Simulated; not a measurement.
## Geometry relaxation of GdPd (part 1 of 5)

System: GdPd (disordered cell, 18 atoms in the cell).
Method: DFT PBEsol, scalar-relativistic, plane waves, PAW, spin-polarised.

It belongs to a series of runs on one base structure; here: the quenched cell relaxed, volume free. Figures and captions count atoms from 1; the log counts them from 0 in places.

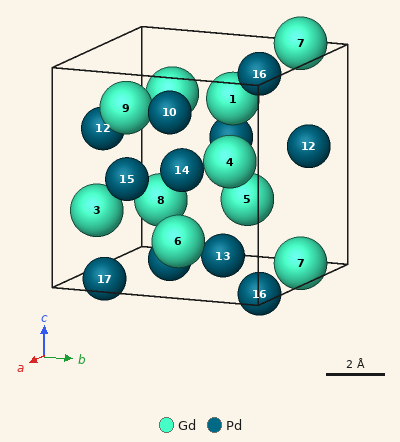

*The structure as given in the input (spheres-only view of the cell of the calculation, seen slightly off an axis; atoms are numbered from 1 in the order of the input). An atom can appear more than once, as a periodic image.*

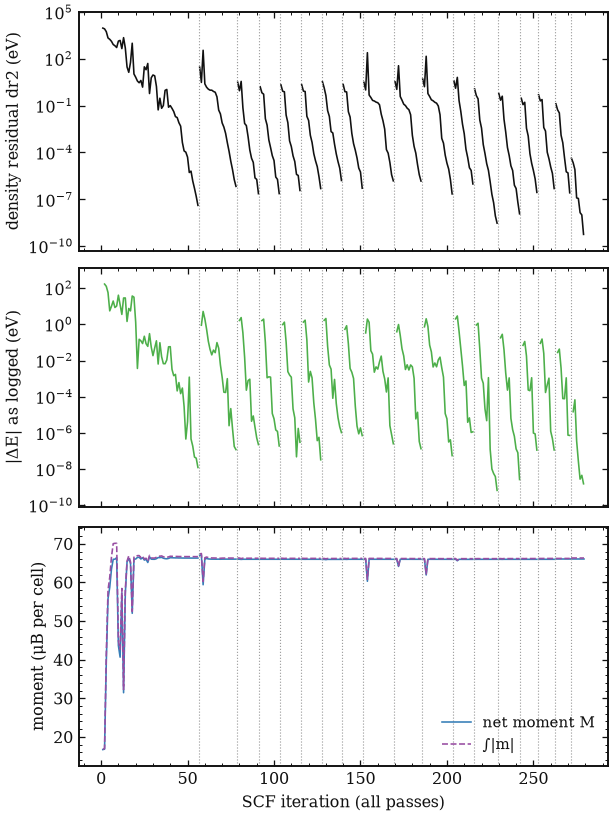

*Convergence of the self-consistent field: density residual dr2, size of the energy change and magnetic moment against the SCF iteration. The dotted lines part the SCF passes of the relaxation: geometry steps, rejected trials and re-solves on a re-selected basis.*

The 18 passes take 8 to 56 iterations each, 279 in all. The net moment goes from 16.7 to 66.0 μB per cell.

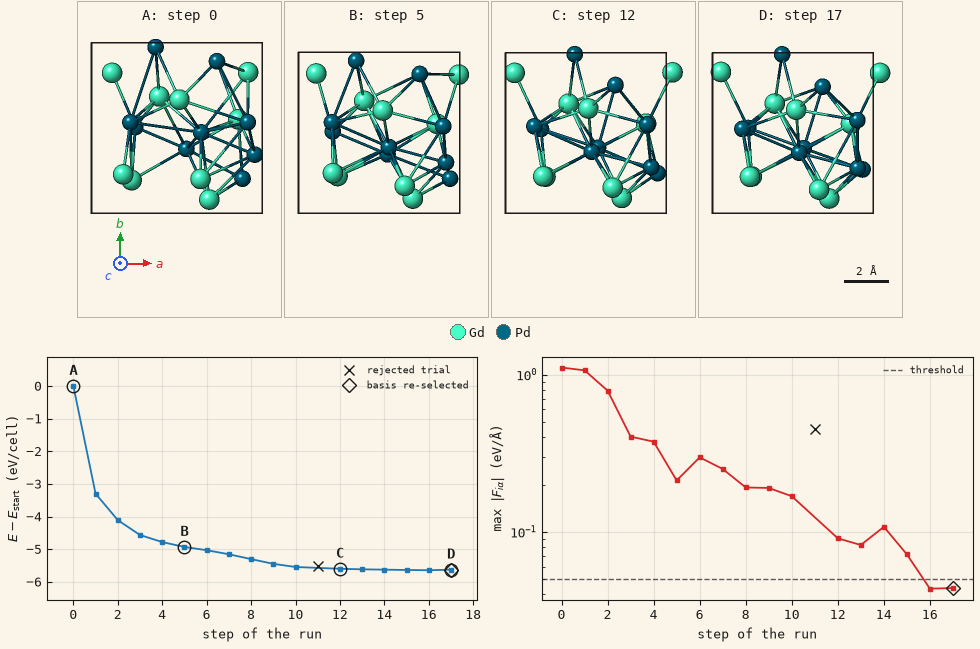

*Frames of the relaxation (ball-and-stick view of the cell of the calculation, along the c axis) above the curves, on which the letters mark them (the first geometry is step 0 here and step 1 in the log).*

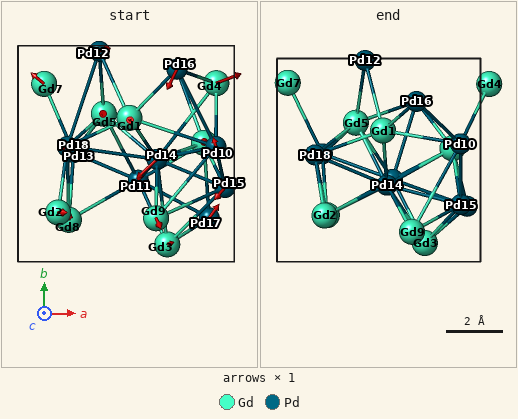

*Before (left) and after (right) the relaxation, at one scale (ball-and-stick view of the cell of the calculation, along the c axis). The red arrows give the displacements (without the part carried along by the change of the cell), at true length.*

The atom that moves furthest relative to the cell is Pd14 (1.05 Å). Largest moves by element: Pd 1.05 Å, Gd 1.04 Å. The volume changes by −16.7 %, with a = b = c 7.851 → 7.388 Å (−5.9 %). Distances before and after: Gd4–Pd14 3.627 → 5.263 Å, Pd12–Pd14 4.521 → 2.991 Å, Gd8–Pd14 4.295 → 2.870 Å, Pd11–Pd16 4.316 → 2.964 Å. New bonds form: Gd2–Pd14 (4.50 → 3.33 Å), Gd8–Pd14 (4.30 → 2.87 Å), Pd11–Pd16 (4.32 → 2.96 Å), Pd12–Pd14 (4.52 → 2.99 Å). Bonds break: Gd4–Pd14 (3.63 → 5.26 Å), Gd4–Pd16 (3.28 → 4.46 Å), Pd16–Pd17 (2.74 → 4.03 Å). Among the angles that change: Pd16–Gd7–Pd17 48.5° → 86.9°, Gd7–Pd16–Gd9 113.6° → 77.7°, Gd1–Pd16–Gd6 86.7° → 119.4°. Over 16 geometry steps the energy falls by 5.647 eV per cell of the calculation. Largest force component: 1.1 eV/Å at the start, 0.044 eV/Å at the end. The pressure goes from −7.60 to −0.02 GPa. The line search rejected the trial step at point 11 (counted from 0) and went back. A last SCF at the same geometry on a re-selected plane-wave basis shifts the energy by +18.1 meV per cell of the calculation. (Atoms are counted from 1 in the order of the input.)

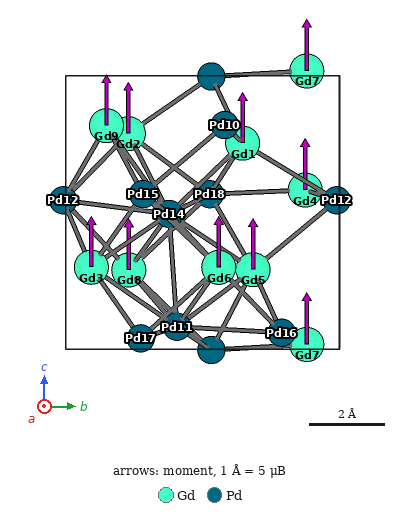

*Magnetic moments of the sites as pink arrows (ball-and-stick view of the cell of the calculation, along the a axis; atoms are numbered from 1 in the order of the input); small moments hardly show. The run is collinear, so the axis drawn is arbitrary.*

Site moments: Gd7 (7.09 μB); Gd4 (7.06 μB); Gd2 (7.02 μB); Gd5 (6.99 μB); Gd8 (6.98 μB); Gd6 (6.97 μB); Gd3, Gd9 (6.95 μB), among others. They are counted near the atoms and needn't add up to the moment of the cell.

The input and output of the run follow.

### Input file
```yaml
crystal:
  lattice:
    - [7.8508577684, 0.0, 0.0]
    - [0.0, 7.8508577684, 0.0]
    - [0.0, 0.0, 7.8508577684]
  atoms:
    - { symbol: Gd, position: [0.5151532489, 0.6663703093, 0.8230324758], spin: 7.66 }
    - { symbol: Gd, position: [0.1857528998, 0.2287993794, 0.750379312], spin: 7.66 }
    - { symbol: Gd, position: [0.6900886075, 0.0812969697, 0.3002251208], spin: 7.66 }
    - { symbol: Gd, position: [0.9172094887, 0.8268679303, 0.6243522431], spin: 7.66 }
    - { symbol: Gd, position: [0.3968836258, 0.6854005033, 0.345177546], spin: 7.66 }
    - { symbol: Gd, position: [0.8597296926, 0.5510439631, 0.2283870681], spin: 7.66 }
    - { symbol: Gd, position: [0.1207400614, 0.8234021974, 0.0133039491], spin: 7.66 }
    - { symbol: Gd, position: [0.2351872815, 0.1947033716, 0.2714292708], spin: 7.66 }
    - { symbol: Gd, position: [0.6387206402, 0.202054863, 0.7669435556], spin: 7.66 }
    - { symbol: Pd, position: [0.9152070509, 0.5338482467, 0.8237140281] }
    - { symbol: Pd, position: [0.55615396, 0.3779646825, 0.0772279386] }
    - { symbol: Pd, position: [0.3755367904, 0.9743094796, 0.6051388749] }
    - { symbol: Pd, position: [0.2567540274, 0.5058368332, 0.0480669628] }
    - { symbol: Pd, position: [0.6425664686, 0.474746966, 0.5058508579] }
    - { symbol: Pd, position: [0.9571600851, 0.3443221418, 0.5132721409] }
    - { symbol: Pd, position: [0.7349781935, 0.8913500226, 0.9951578838] }
    - { symbol: Pd, position: [0.8846963177, 0.2035453856, 0.0354923326] }
    - { symbol: Pd, position: [0.2280121263, 0.5335375277, 0.5830905321] }
basis:
  ecutwfc: 420
kpoints:
  mp_grid: { grid: [1, 1, 1] }
hamiltonian:
  xc: pbesol
scf:
  occupations: { method: gaussian, width: 0.05 }
  lower_state_search: "off"
output:
  forces: true
  stress: true
  eigenvalues: true
  populations: true
magnetization:
  spin_polarized: true
relax:
  adjacent_minimum: "off"
  f_tol: 0.05
  max_steps: 45
  cell: { stress_tol: 0.3, fix: [shape] }
```

Run as:
```bash
dft run input.yaml --threads 8 --pin off --max-ram 14336MiB --backend cpu --events-out ev --progress --plain --runs-dir out
```

### Output
```
Gd: projections on atomic orbitals take those of the free atom [Kr 4d10] 4f7 5s2 5p6 5d1 6s2, of charge +0.00 (hamiltonian.pseudopotentials.projection_atoms); the dataset's partial waves leave at most 2.5e-4 of an orbital's norm unspanned inside its sphere
Engine: dft, aarch64-unknown-linux-gnu
Pseudopotentials: kind: paw
Pseudopotential: Gd, paw, valence charge 18, recommended cutoff 420 eV (normal), Gd.paw
Pseudopotential: Pd, paw, valence charge 18, recommended cutoff 420 eV (normal), Pd.paw
Functional definition: PBEsol
  exchange = pbesol_x
  correlation = pbesol_c
Crystal: 18 atoms, lattice volume = 483.895 Å³
Basis set: ecut = 420 eV, 9459 PW (Γ), exchange–correlation on 108×108×108 points (8 copies of the dense FFT grid, shifted against one another)
Bands: 236, of which v1, the nominal top of the filled ones, is band 162 counted from 1 (161 counted from 0)
Symmetry: 1 space group operations
Space group: P1 (ITA 1), of the structure as read, at distance tolerance 7.9e-5 Å
Magnetic group: BNS 1.1 (UNI 1), of the structure as read, at distance tolerance 7.9e-5 Å
k-points: 1
Non-local potential: Gd, projectors of the file, l = 0: 3, l = 1: 2, l = 2: 2, l = 3: 3
Non-local potential: Pd, projectors of the file, l = 0: 2, l = 1: 2, l = 2: 2, l = 3: 1
PAW form: soft (Blöchl's): semilocal exchange-correlation on the pseudo side does not see the compensation charge
PAW frozen core: Gd, regenerated for the run's functional, and the local potential with it (the file was generated under x = pbe(κ = 0.804, μ = 0.2195149727645171), c = pbe(β = 0.06672455060314922))
PAW frozen core: Pd, regenerated for the run's functional, and the local potential with it (the file was generated under x = pbe(κ = 0.804, μ = 0.2195149727645171), c = pbe(β = 0.06672455060314922))
PAW one-centre angular grid: Gd, 590 points (default); XC on 64 Gauss nodes
PAW one-centre angular grid: Pd, 590 points (default); XC on 64 Gauss nodes
Initial density: superposition of atomic densities (chi_scale 0.1, normalization cell, long waves kept (reshape's long-wave potential 0.16 eV rms))
Starting moments: Σ|m| = 68.94 μB on 9 of 18 sites
Initial wavefunctions: pseudopotential atomic-orbital guess
Functional: x = pbesol(κ = 0.804, μ = 0.12345679012345678), c = pbesol(β = 0.046)
```

Run time: the PBEsol cell relaxation behind this (18 atoms in its input) took 93 s of wall time on 8 threads of Arm Neoverse V2, with a peak memory of 0.97 GiB. The host was shared, so the time is rough. The program was a development build.
